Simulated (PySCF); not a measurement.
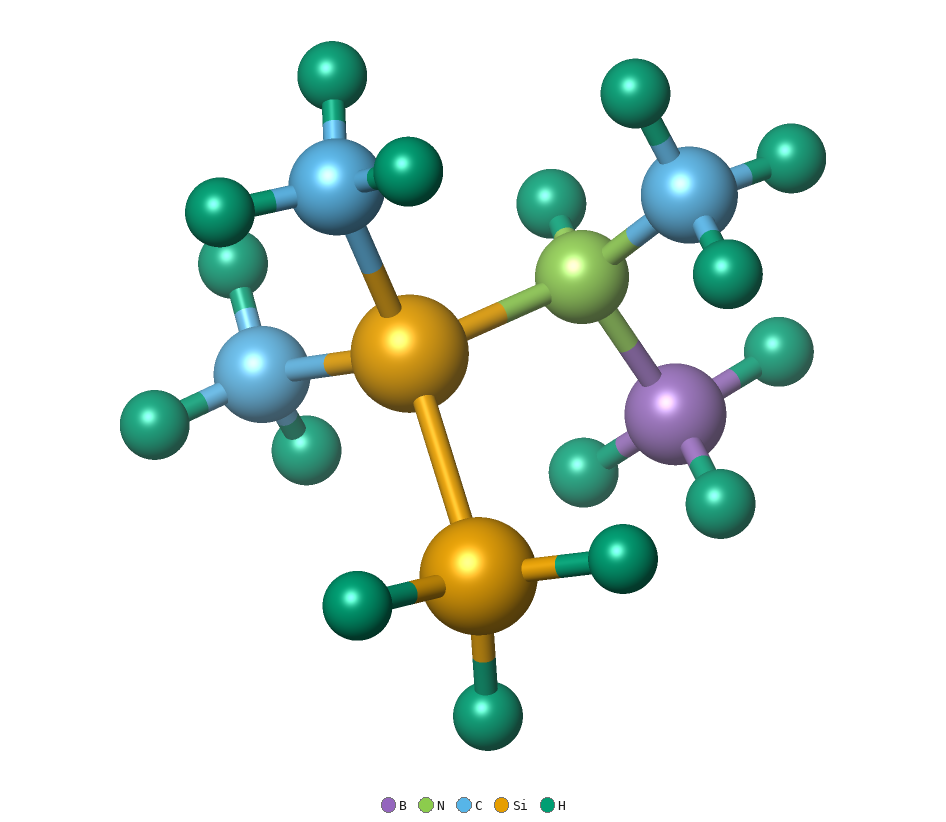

The geometry was computed by an optimisation with GFN2-xTB. No frequency run is at hand to confirm it as a minimum. Method: PBE0/pcSseg-1, gas phase (PySCF 2.14.0).

### Give the dipole moment at this level.

5.00 D.

### Give the HOMO energy (Kohn–Sham orbital) at this level.

−7.69 eV.

### Give the HOMO–LUMO gap at this level.

7.51 eV.

The geometry is semi-empirical. Around B, Si such bond lengths and angles can be off by a tenth of an ångström or more and by several degrees, and values that hang on the shape move with them.

The PBE0/pcSseg-1 NMR shielding run behind this (23 atoms in its input) took 48 s of wall time on one thread of Arm Neoverse V2, with a peak memory of 1 GiB. The host was shared, so the time is rough.
